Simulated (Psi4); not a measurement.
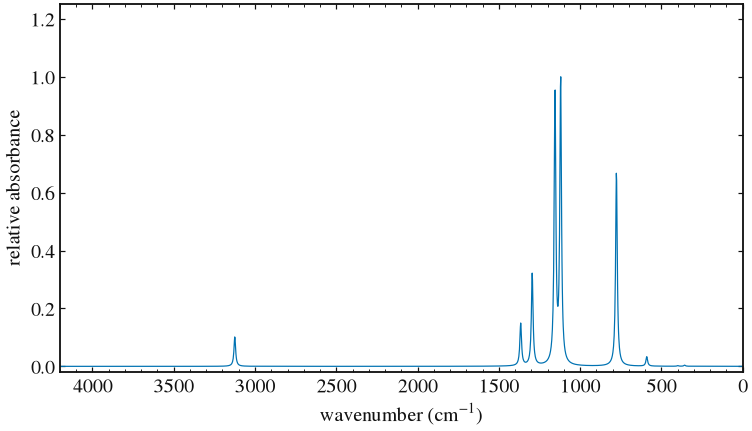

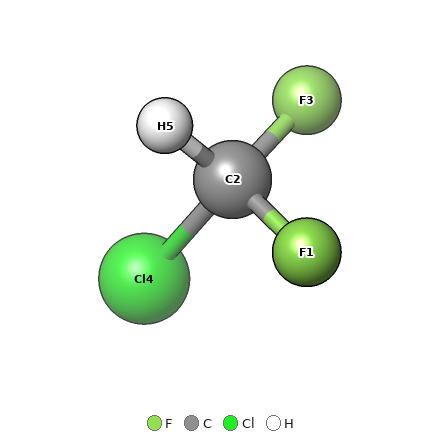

Infrared spectrum of CHClF₂, SMILES FC(F)Cl. Unscaled harmonic wavenumbers and double-harmonic intensities, B3LYP/cc-pVDZ with Psi4 1.11, at a geometry relaxed at this level, isolated molecule. Lorentzian lines of 12 cm⁻¹ full width. Close modes add up in the curve.

Which is the highest mode?

3124.2 cm⁻¹ (24.8 km/mol).

Which lines are the most intense?

1119.8 cm⁻¹ (237.9 km/mol), 1154.6 cm⁻¹ (229.4 km/mol) and 776.8 cm⁻¹ (162.9 km/mol).

Known limits of this run: double-zeta basis.

The Psi4 run behind this (5 atoms in its input) took 2.3 min on one thread of AMD EPYC 7R43 (Zen 3). Command: `psi4 -n 1 job.in job.out`. The host was shared, so the time is rough.
